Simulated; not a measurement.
# Sc on Ta(110): the work function

The potential energy of an electron, averaged over planes parallel to the surface, for a clean slab of Ta(110) and one with Sc on its upper face (PBE). Zero is each slab's Fermi level.

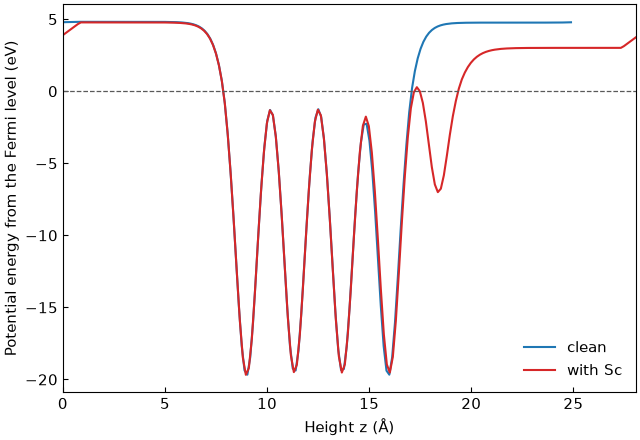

There is one Sc atom to 15.5 Å² of surface. Sc lowers the work function of the covered face from 4.76 to 3.01 eV; the bare lower face of the same slab stays at 4.78 eV. A drop means that the layer carries a dipole with its positive end outwards, of 0.15 e Å for each adsorbate. The slopes at the cell's edges are the counter-step of the dipole correction.

Values given without a source come from calculations.

Measured cost of the runs behind these results (PBE, cutoff 420 eV), all on 4 threads of AMD EPYC 9R45 (Zen 5), shared host:

| run | formula | atoms | k-mesh | wall time |
| --- | --- | --- | --- | --- |
| relaxation of atoms | Ta | 4 | 11×11×1 | 11 s |
| relaxation of atoms and DOS | ScTa8 | 18 | 6×6×1 | 3.4 min |
